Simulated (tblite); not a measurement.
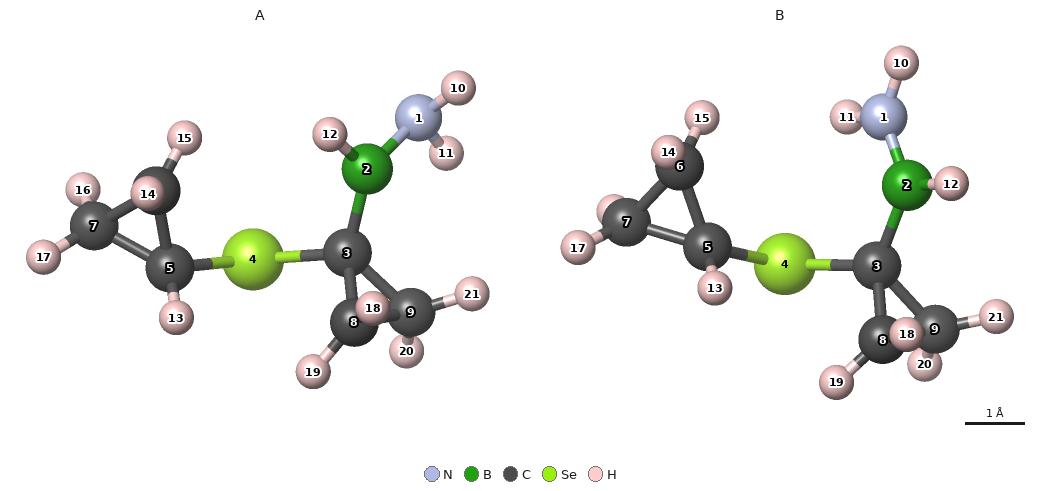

Two geometries of C$_{6}$H$_{12}$BNSe, drawn at one scale. One is the start of a relaxation, the other its converged end. Style: ball-and-stick. Shown face on.

Computed with tblite, GFN2-xTB geometry optimisation, gas phase. 

**Which geometry has the lower energy?**

Structure B is the relaxed one. The atom that moves furthest after the best rigid fit is H11 (2.16 Å). By element the largest moves are H 2.16 Å, N 1.03 Å, C 0.52 Å, B 0.47 Å, Se 0.22 Å. Among the contacts that change: N1–B2 1.523 → 1.376 Å, N1–H10 1.054 → 1.005 Å, C7–H17 1.121 → 1.080 Å, C8–C9 1.515 → 1.485 Å. Among the angles between lasting bonds that change: B2–N1–H10 107.9° → 125.1°, B2–N1–H11 108.7° → 121.7°, Se4–C5–C6 111.4° → 121.0°. The energy falls by 118.3 kJ/mol in 184 geometry steps. The run took 2.6 s on 1 thread of Arm Neoverse N1, with other jobs on the host.
